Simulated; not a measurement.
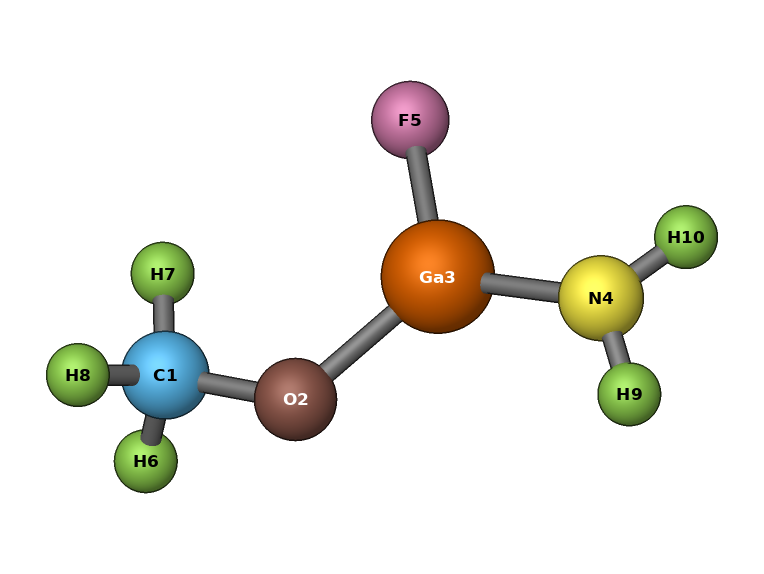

The questions are on Mulliken charges. The computed structure is the end point of a PBE0-D4/def2-TZVP optimisation. No frequency run is at hand to confirm it as a minimum. Properties computed with RKS r2SCAN-D4/def2-TZVPP.

List the Mulliken charges.

```csv
atom,value (e)
C1,0.02
O2,−0.40
Ga3,0.70
N4,−0.41
F5,−0.40
H6,0.05
H7,0.06
H8,0.05
H9,0.16
H10,0.17
```

Mulliken values depend strongly on the basis set and can even reverse the polarity of a bond.

The r2SCAN-D4/def2-TZVPP single point behind this (10 atoms in its input) needed 5.5 s of wall time on 2 threads of AMD EPYC 7R13. The host was shared with other jobs. The program was a development build.
